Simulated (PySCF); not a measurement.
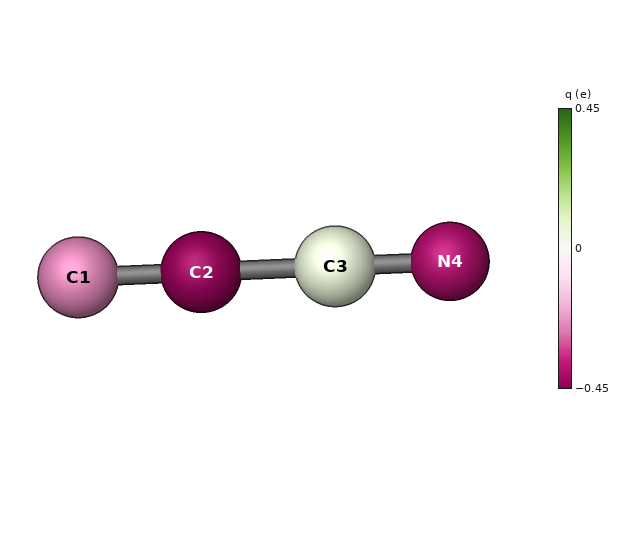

Atoms are coloured by their Mulliken charges. State: charge −1, singlet. The geometry was computed by an optimisation with PBE0-D3(BJ)/def2-SVP. No frequency run is at hand to confirm it as a minimum. Level of theory: PBE0/pcSseg-1 in acetonitrile (IEF-PCM) (PySCF 2.14.0).

> Which atom carries the highest charge (most positive or least negative)?

C3 (0.07 e).

> And the lowest?

C2 (−0.43 e).

Give the Mulliken charges atom by atom.

```
atom  value (e)
  C1      −0.25
  C2      −0.43
  C3       0.07
  N4      −0.39
```

Mulliken values depend strongly on the basis set and can even reverse the polarity of a bond.

The PBE0/pcSseg-1 NMR shielding run behind this (4 atoms in its input) took 6.5 s on one thread (processor not recorded).
